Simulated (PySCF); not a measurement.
## Two runs on C$_{2}$N$_{2}$Nd

System: C$_{2}$N$_{2}$Nd, charge +1.
Method of the first run: RKS PBE0, Nd lcecp-1-SVP with ECP49, N def2-SVP, C def2-SVP; non-relativistic Hamiltonian with a scalar-relativistic core potential; density fitting (PySCF 2.14.0).

Text and figures count atoms from 1; the logs count them from 0 in places.

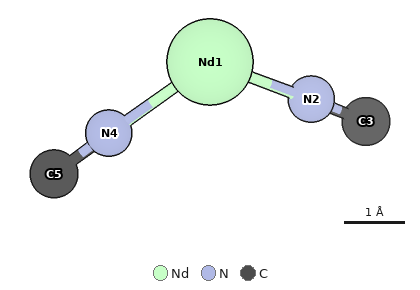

The structure (ball-and-stick view, seen at an oblique angle; atoms are numbered from 1 in the order of the input). Sticks mark near contacts.

**The input, the first run**
```python
mol = gto.M(atom='''
Nd     0.00000     0.00000    -0.42176
N      1.76738    -0.00000     0.81737
C      2.72282    -0.00000     1.53998
N     -1.76738     0.00000     0.81737
C     -2.72282     0.00000     1.53998''',
    basis={'Nd': 'lcecp-1-SVP', 'N': 'def2-SVP', 'C': 'def2-SVP'},
    ecp={'Nd': 'lcecp-1-SVP'},
    charge=1, spin=0)
mf = dft.RKS(mol, xc='PBE0')
mf.grids.atom_grid = (50, 194)  # f atoms: at least (60, 302), unpruned
mf = mf.density_fit()  # Nd AutoAux, N def2-universal-JKFIT, C def2-universal-JKFIT
mf.conv_tol = 1e-08; mf.max_cycle = 55
mf.kernel(dm0)
```

The script is an equivalent of the set-up of the self-consistent field. The run itself was carried out by a driver, which started from the orbitals of the step before it where there was one and computed the further properties.

Launched with:
```bash
OMP_NUM_THREADS=2 python <driver script>
```

Hardware: 2 threads of Arm Neoverse V2, 24 GiB of memory available, shared host.

**Output (the first run)**
```
init E= -219.020877850219
  HOMO = -0.473249384925176  LUMO = -0.291324191738415  gap/eV = 4.95044
cycle= 1 E= -218.820041869601  delta_E= 0.201  |g|= 0.864  |ddm|= 2.84
  HOMO = -0.424718657556621  LUMO = -0.304366327483023  gap/eV = 3.27495
cycle= 2 E= -218.293399980759  delta_E= 0.527  |g|= 1.72  |ddm|= 1.95
  HOMO = -0.450821776745106  LUMO = -0.310206302155243  gap/eV = 3.82634
cycle= 3 E= -218.984777911961  delta_E= -0.691  |g|= 0.131  |ddm|= 1.32
  HOMO = -0.47711001462718  LUMO = -0.291037608669847  gap/eV = 5.06329
cycle= 4 E= -218.988207382203  delta_E= -0.00343  |g|= 0.0794  |ddm|= 0.239
  HOMO = -0.468278764236978  LUMO = -0.297365728675197  gap/eV = 4.65078
cycle= 5 E= -218.990349383095  delta_E= -0.00214  |g|= 0.00366  |ddm|= 0.0908
  HOMO = -0.467531825156102  LUMO = -0.297715309180281  gap/eV = 4.62094
cycle= 6 E= -218.990353454821  delta_E= -4.07e-06  |g|= 0.000326  |ddm|= 0.00539
  HOMO = -0.467548647801542  LUMO = -0.297754248690908  gap/eV = 4.62034
cycle= 7 E= -218.990353489111  delta_E= -3.43e-08  |g|= 6.05e-05  |ddm|= 0.000474
  HOMO = -0.467548676563513  LUMO = -0.297752644567921  gap/eV = 4.62039
cycle= 8 E= -218.990353490423  delta_E= -1.31e-09  |g|= 1.54e-05  |ddm|= 0.000107
  HOMO = -0.46755049198871  LUMO = -0.297751840077521  gap/eV = 4.62046
Extra cycle  E= -218.990353490406  delta_E= 1.73e-11  |g|= 2.24e-05  |ddm|= 3.88e-05
converged SCF energy = -218.990353490406
```

The input of the second run differs as follows (lines with − go, lines with + come):
```diff
-Nd     0.00000     0.00000    -0.42176
-N      1.76738    -0.00000     0.81737
-C      2.72282    -0.00000     1.53998
-N     -1.76738     0.00000     0.81737
-C     -2.72282     0.00000     1.53998''',
+Nd     0.00000     0.00000     0.00000
+N      2.19220     0.00000     0.98110
+C      3.26930     0.00000     1.46310
+N     -2.19220     0.00000     0.98110
+C     -3.26930     0.00000     1.46310''',
```

Predict how the results change.

With the same method and basis, the second run lies 20.0 kcal/mol higher. The HOMO goes from −12.72 to −12.21 eV. The LUMO goes from −8.10 to −8.99 eV. The SCF takes 9 iterations against 8.

**Output (the second run)**
```
init E= -218.959697660024
  HOMO = -0.462734978873146  LUMO = -0.28794331273562  gap/eV = 4.75632
cycle= 1 E= -218.80314879677  delta_E= 0.157  |g|= 0.771  |ddm|= 2.72
  HOMO = -0.405745312567647  LUMO = -0.372192076565573  gap/eV = 0.91303
cycle= 2 E= -217.951237483656  delta_E= 0.852  |g|=  1.9  |ddm|= 2.33
  HOMO = -0.464045478201954  LUMO = -0.303324131273176  gap/eV = 4.37345
cycle= 3 E= -218.939007888353  delta_E= -0.988  |g|= 0.256  |ddm|= 1.76
  HOMO = -0.431077792744204  LUMO = -0.343410879070129  gap/eV = 2.38554
cycle= 4 E= -218.951345785468  delta_E= -0.0123  |g|= 0.151  |ddm|= 0.423
  HOMO = -0.44972180737762  LUMO = -0.332651777487582  gap/eV = 3.18564
cycle= 5 E= -218.958520186537  delta_E= -0.00717  |g|= 0.00654  |ddm|= 0.171
  HOMO = -0.448752916071574  LUMO = -0.330363192598173  gap/eV = 3.22155
cycle= 6 E= -218.958535210663  delta_E= -1.5e-05  |g|= 0.00108  |ddm|= 0.0131
  HOMO = -0.448821192096769  LUMO = -0.330512364056057  gap/eV = 3.21935
cycle= 7 E= -218.958535674953  delta_E= -4.64e-07  |g|= 0.000315  |ddm|= 0.0022
  HOMO = -0.448825369416082  LUMO = -0.330545759227025  gap/eV = 3.21855
cycle= 8 E= -218.958535711077  delta_E= -3.61e-08  |g|= 8.77e-05  |ddm|= 0.000536
  HOMO = -0.448814653472561  LUMO = -0.330553801959251  gap/eV = 3.21804
cycle= 9 E= -218.958535714947  delta_E= -3.87e-09  |g|= 1.01e-05  |ddm|= 0.000199
  HOMO = -0.448812654160637  LUMO = -0.330558070243535  gap/eV = 3.21787
Extra cycle  E= -218.958535714995  delta_E= -4.85e-11  |g|= 1.24e-05  |ddm|= 5.01e-05
converged SCF energy = -218.958535714995
```

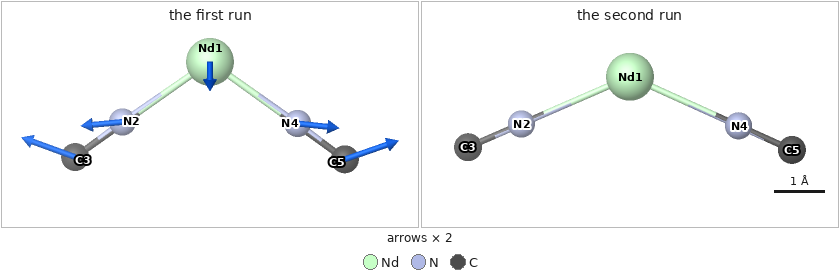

The two input geometries at one scale (ball-and-stick view, seen at a tilt). The blue arrows on the first give the shifts of the atoms after the best rigid fit, magnified 2 times. The largest moves after the best rigid fit, 0.58 Å, are those of C3 and C5. By element the largest moves are C 0.58 Å, N 0.43 Å, Nd 0.30 Å. Among the contacts that change: Nd1–N2 2.158 → 2.402 Å, Nd1–C3 3.356 → 3.582 Å, N2–C3 1.198 → 1.180 Å.

**The two runs side by side**

```tsv
quantity	the first run	the second run
outcome	converged	converged
total energy (hartree)	−218.990353	−218.958536
HOMO (eV)	−12.72	−12.21
LUMO (eV)	−8.10	−8.99
SCF iterations	8	9
basis functions	89	89
wall time (shared host)	0.8 s	2 s
```
